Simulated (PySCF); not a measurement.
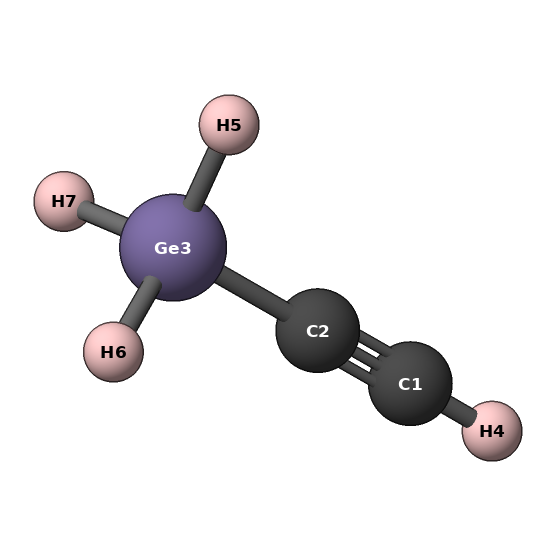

The questions are on isotropic NMR shieldings of the C atoms. The geometry was computed by an optimisation with PBE0-D3(BJ)/def2-SVP. No frequency run is at hand to confirm it as a minimum. Properties computed with GIAO PBE0/pcSseg-1 NMR shielding, non-relativistic, IEF-PCM dichloromethane (PySCF 2.14.0).

Give the isotropic NMR shieldings of the C atoms atom by atom.

| atom | σ (ppm) |
| --- | --- |
| C1 | 78.5 |
| C2 | 102.0 |

Timing: the PBE0/pcSseg-1 NMR shielding run behind this (7 atoms in its input) took 3.4 s of wall time on one thread of Arm Neoverse V2, with a peak memory of 0.62 GiB. The host was shared with other jobs, which can slow a run.
